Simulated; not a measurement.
# F2GeH2: molecular dynamics, part 2 of 2

Purpose: to follow the molecule's vibrations and see whether its bonds hold. The start is relaxed first. Runs: 150 steps of 0.25 fs at constant energy, with velocities drawn for 50 K; 40 steps of 3 fs at constant energy, with velocities drawn for 1500 K. SMILES of the start: [F][GeH2][F].

RKS PBE0/def2-SVP. Earlier steps stand in the parts before.

### Step 6. Frames from the trajectory

Extended XYZ, with forces in eV/Å:

```xyz
5
time_fs=4.8 T=27 dE=0.0089
Ge    0.034    0.056   -0.043   -0.290   -0.106   -0.217
F    -0.001    0.004    1.676    0.052   -0.054    0.230
H     1.463   -0.024   -0.531    0.335   -0.087   -0.017
H    -0.782    1.257   -0.480   -0.166    0.171   -0.057
F    -0.794   -1.374   -0.564    0.069    0.078    0.061
5
time_fs=9.5 T=13 dE=0.0145
Ge    0.034    0.054   -0.041   -0.049    0.213   -0.729
F     0.000    0.009    1.674    0.087   -0.093    0.351
H     1.487   -0.011   -0.566   -0.231   -0.075    0.220
H    -0.799    1.276   -0.476    0.074   -0.174    0.053
F    -0.795   -1.375   -0.569    0.119    0.130    0.104
5
time_fs=14.0 T=21 dE=0.0114
Ge    0.034    0.054   -0.041   -0.163    0.175   -0.616
F     0.001    0.012    1.675    0.093   -0.112    0.333
H     1.478   -0.013   -0.561   -0.095   -0.072    0.164
H    -0.806    1.268   -0.464    0.048   -0.103    0.009
F    -0.795   -1.374   -0.572    0.116    0.111    0.110
5
time_fs=18.8 T=22 dE=0.0107
Ge    0.034    0.053   -0.042   -0.380   -0.069   -0.088
F     0.003    0.014    1.680    0.068   -0.109    0.175
H     1.460   -0.031   -0.527    0.374   -0.061   -0.051
H    -0.808    1.244   -0.451   -0.130    0.209   -0.118
F    -0.794   -1.372   -0.574    0.067    0.030    0.082
5
time_fs=23.5 T=37 dE=0.0049
Ge    0.032    0.053   -0.044    0.038    0.157    0.030
F     0.006    0.015    1.687    0.016   -0.083   -0.073
H     1.498   -0.060   -0.495   -0.177    0.040    0.038
H    -0.828    1.253   -0.460    0.120   -0.056   -0.038
F    -0.792   -1.370   -0.576    0.004   -0.059    0.042
5
time_fs=28.0 T=24 dE=0.0100
Ge    0.030    0.052   -0.046    0.194    0.214    0.267
F     0.009    0.015    1.693   -0.045   -0.049   -0.274
H     1.510   -0.081   -0.462   -0.274    0.086   -0.006
H    -0.828    1.255   -0.476    0.183   -0.123    0.003
F    -0.790   -1.368   -0.577   -0.058   -0.129    0.010
5
time_fs=32.8 T=13 dE=0.0142
Ge    0.029    0.053   -0.046   -0.022   -0.061    0.640
F     0.012    0.014    1.696   -0.109   -0.016   -0.371
H     1.482   -0.087   -0.431    0.323    0.027   -0.197
H    -0.797    1.240   -0.496   -0.090    0.204   -0.074
F    -0.789   -1.368   -0.577   -0.102   -0.154    0.002
5
time_fs=37.5 T=27 dE=0.0088
Ge    0.028    0.053   -0.046    0.291    0.035    0.362
F     0.013    0.013    1.695   -0.144    0.007   -0.352
H     1.501   -0.086   -0.435   -0.041    0.040   -0.084
H    -0.778    1.258   -0.528   -0.014    0.011    0.046
F    -0.788   -1.370   -0.578   -0.092   -0.092    0.029
```

Reading of run 1. The temperature starts at 50 K and averages 26 K in the second half, where it ranges from 11 to 41 K. About half is expected from a start at a minimum: kinetic energy passes into potential energy until both shares match. The total energy strays from its start by at most 0.00 meV/atom, 0.2 % of the mean kinetic energy, which is good for a step of 0.25 fs. The bonding pattern survives the run.

### Step 7. Run 2

40 steps of 3 fs at constant energy, with velocities drawn for 1500 K, starting from the last frame of an earlier run, with new velocities.

The input, input.yaml:

```yaml
crystal:
  periodic: [false, false, false]
  atoms:
    - { symbol: Ge, position_ang: [0.028427, 0.053267, -0.045562] }
    - { symbol: F, position_ang: [0.013459, 0.013436, 1.695242] }
    - { symbol: H, position_ang: [1.501294, -0.085992, -0.435482] }
    - { symbol: H, position_ang: [-0.777879, 1.257889, -0.52765] }
    - { symbol: F, position_ang: [-0.78832, -1.369701, -0.577775] }
basis:
  gaussian: { orbitals: def2-SVP }
hamiltonian:
  xc: pbe0
md:
  timestep: 3.0
  n_steps: 40
  ensemble: nve
  temperature: 1500.0
  initial_velocities: maxwell_boltzmann
  seed: 597910
```

Command:

```sh
dft run input.yaml --threads 1 --pin off --max-ram 2048MiB --backend cpu --events-out ev --progress --plain --runs-dir out
```

Output, cut to the lines that bear on the results:

```text
Warning: RAYON_NUM_THREADS=1 ignored (pool sized by the plan → 1); use --threads N
[...]
Functional definition: PBE0
[...]
727 factors; integrals over basis functions are off by at most 3.5e-4 eV
[...]
mean field -61962.43380683 eV, -2277.0774427549 hartree, gradient 5.0e-5 eV, S^2 0.000000; 0 other end points of the search recorded, 0 dependent functions left out
[...]
reference -61962.43382730 eV, -2277.0774435070 hartree; 26, 26 occupied and 44, 44 virtual orbitals, 727 factors
md step     0: t =     0.00 fs  T =  1500.0 K  F+E_penalty+E_count = -61962.43380683 eV  E_kin = 0.581670 eV  conserved = -61961.85213684 eV  (23 SCF iters)
[...]
md step    10: t =    30.00 fs  T =  1048.0 K  F+E_penalty+E_count = -61962.18961711 eV  E_kin = 0.406391 eV  conserved = -61961.78322646 eV  (28 SCF iters)
[...]
md step    30: t =    90.00 fs  T =  1097.8 K  F+E_penalty+E_count = -61962.27810372 eV  E_kin = 0.425722 eV  conserved = -61961.85238133 eV  (27 SCF iters)
[...]
md step    39: t =   117.00 fs  T =  1098.0 K  F+E_penalty+E_count = -61962.25592850 eV  E_kin = 0.425790 eV  conserved = -61961.83013846 eV  (28 SCF iters)
[...]
md step    40: t =   120.00 fs  T =  1255.1 K  F+E_penalty+E_count = -61962.29906708 eV  E_kin = 0.486686 eV  conserved = -61961.81238087 eV  (24 SCF iters)
Total energy: -61962.29908752 eV, -2277.0724919115 hartree
Atom 0 at     0.036783     0.072693    -0.051534 Å, force     1.815750    -1.730916    -0.714621 eV/Å
Atom 1 at    -0.016252    -0.037567     1.650048 Å, force    -0.132916     0.261079     0.756779 eV/Å
Atom 2 at     1.573633    -0.254329    -0.449590 Å, force    -1.250187     0.512323     0.216883 eV/Å
Atom 3 at    -0.620850     1.327489    -0.541709 Å, force    -0.374959     0.371490    -0.159609 eV/Å
Atom 4 at    -0.802722    -1.387724    -0.508256 Å, force    -0.057688     0.586025    -0.099433 eV/Å
Dipole moment:     0.162566     0.471196    -0.312343 e Å
```

Run time: 1.7 min. Hardware: 1 thread of Intel Xeon Platinum 8259CL at 2.50GHz (Skylake/Cascade Lake), shared host; peak memory 0.15 GiB.

### Step 8. What the atoms did

One step in 2; energies are changes from step 0:

```
time (fs)  T (K)  potential energy change (meV/atom)  total energy change (meV/atom)
      0.0   1500                                 0.0                            0.00
      6.0    942                                47.8                            4.51
     12.0    262                               107.6                           11.56
     18.0    405                                98.1                           13.20
     24.0    952                                59.3                           16.80
     30.0   1048                                48.8                           13.78
     36.0    259                               108.2                           11.90
     42.0    825                                54.4                            2.09
     48.0   1362                                12.1                            1.37
     54.0    761                                67.5                           10.21
     60.0    272                               111.1                           15.86
     66.0    395                               104.0                           18.29
     72.0   1056                                48.7                           14.32
     78.0   1040                                44.0                            8.32
     84.0    512                                82.8                            6.15
     90.0   1098                                31.1                           -0.05
     96.0   1040                                43.8                            8.14
    102.0    383                               102.9                           16.28
    108.0    172                               119.4                           16.38
    114.0    762                                68.0                           10.83
    120.0   1255                                26.9                            7.95
```

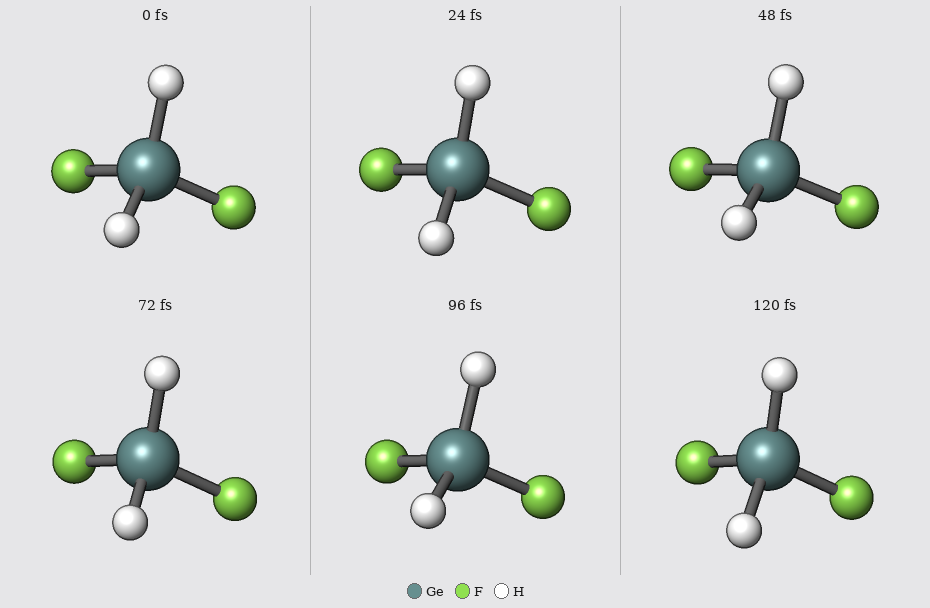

The system at six times, viewed from a chosen angle. Sticks join atoms within a bonding distance in each frame.

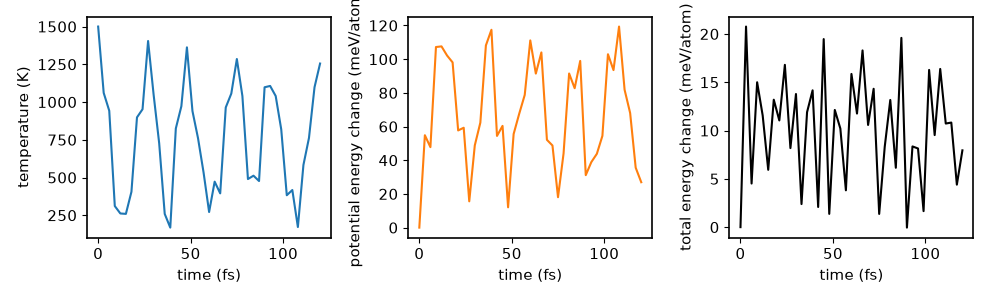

Traces against time; each panel has its own scale.

### Step 9. Positions and forces

Extended XYZ, with forces in eV/Å:

```xyz
5
time_fs=15.0 T=259 dE=0.5108
Ge    0.035    0.079   -0.037   -2.286   -2.622    0.675
F     0.040    0.043    1.743   -0.355    0.060   -1.403
H     1.415   -0.240   -0.357    1.518   -0.141   -0.533
H    -0.648    1.364   -0.522   -0.134   -0.277    0.067
F    -0.842   -1.494   -0.661    1.256    2.981    1.194
5
time_fs=30.0 T=1048 dE=0.2442
Ge    0.022    0.027   -0.025   -1.926    2.022   -0.434
F     0.033    0.074    1.666   -0.010   -0.296    1.271
H     1.341   -0.036   -0.531    2.609   -0.166   -0.753
H    -0.841    1.223   -0.477    0.108   -0.091    0.110
F    -0.773   -1.332   -0.624   -0.781   -1.470   -0.195
5
time_fs=45.0 T=972 dE=0.3020
Ge    0.030    0.026   -0.035   -3.037    1.890    1.063
F     0.024    0.073    1.687    0.065   -0.413    0.327
H     1.357    0.098   -0.452    3.127   -0.134   -1.031
H    -0.933    1.169   -0.396    0.193    0.035   -0.119
F    -0.790   -1.332   -0.615   -0.348   -1.378   -0.239
5
time_fs=60.0 T=272 dE=0.5557
Ge    0.044    0.081   -0.041   -3.666   -2.643    0.967
F     0.022    0.032    1.738   -0.172    0.086   -1.465
H     1.387   -0.157   -0.412    2.524   -0.348   -0.730
H    -0.712    1.302   -0.544   -0.153   -0.027    0.082
F    -0.856   -1.493   -0.639    1.468    2.932    1.146
5
time_fs=75.0 T=1285 dE=0.0903
Ge    0.028    0.059   -0.043   -0.142   -0.264   -0.326
F     0.004   -0.005    1.660   -0.209    0.139    0.801
H     1.413   -0.223   -0.446    1.256    0.026   -0.347
H    -0.638    1.309   -0.559   -0.360    0.258   -0.021
F    -0.780   -1.370   -0.550   -0.546   -0.159   -0.107
5
time_fs=90.0 T=1098 dE=0.1557
Ge    0.040    0.048   -0.057    0.912    2.328    0.504
F    -0.032   -0.028    1.649    0.239   -0.040    0.798
H     1.490    0.127   -0.513    0.143   -0.307   -0.061
H    -0.831    1.218   -0.430   -0.232    0.425   -0.265
F    -0.785   -1.318   -0.490   -1.062   -2.406   -0.976
5
time_fs=105.0 T=417 dE=0.4675
Ge    0.069    0.098   -0.061   -1.231   -3.581    0.540
F    -0.043   -0.049    1.706    0.405    0.322   -1.372
H     1.561    0.042   -0.582   -0.851   -0.067    0.416
H    -0.867    1.175   -0.502   -0.240    0.619   -0.168
F    -0.885   -1.481   -0.525    1.916    2.706    0.583
5
time_fs=120.0 T=1255 dE=0.1347
Ge    0.037    0.073   -0.051    1.816   -1.731   -0.715
F    -0.016   -0.038    1.650   -0.133    0.261    0.757
H     1.574   -0.254   -0.450   -1.250    0.512    0.217
H    -0.621    1.327   -0.542   -0.375    0.371   -0.160
F    -0.803   -1.388   -0.508   -0.058    0.586   -0.099
```

On run 2: The temperature starts at 1500 K and averages 747 K in the second half, where it ranges from 172 to 1285 K. The total energy strays from its start by at most 20.77 meV/atom, 35 % of the mean kinetic energy, which is poor: the step of 3 fs is too long for the fastest motion. The bonding pattern survives the run.

### Step 10. Results

What follows sums up all 2 parts.

```
                                 quantity                                    value
                  relaxation of the start                  4 moves, 0.137 eV lower
                            run 1: length                     150 steps of 0.25 fs
  run 1: temperature, first and last step                              50 and 27 K
          run 1: temperature, second half               mean 26 K, from 11 to 41 K
     run 1: potential energy, second half   +2 meV/atom from this run's first step
run 1: largest change of the total energy                            0.00 meV/atom
            run 1: bonds formed or broken                                        0
                            run 2: length                         40 steps of 3 fs
  run 2: temperature, first and last step                          1500 and 1255 K
          run 2: temperature, second half           mean 747 K, from 172 to 1285 K
     run 2: potential energy, second half  +69 meV/atom from this run's first step
run 2: largest change of the total energy                           20.77 meV/atom
            run 2: bonds formed or broken                                        0
```

In words: Mean temperatures of the second halves: 26 K, 747 K. No bond formed or broke in any run. Averages from a run of 120 fs with 5 atoms are rough. The nuclei move classically, without zero-point motion, which matters most for hydrogen.
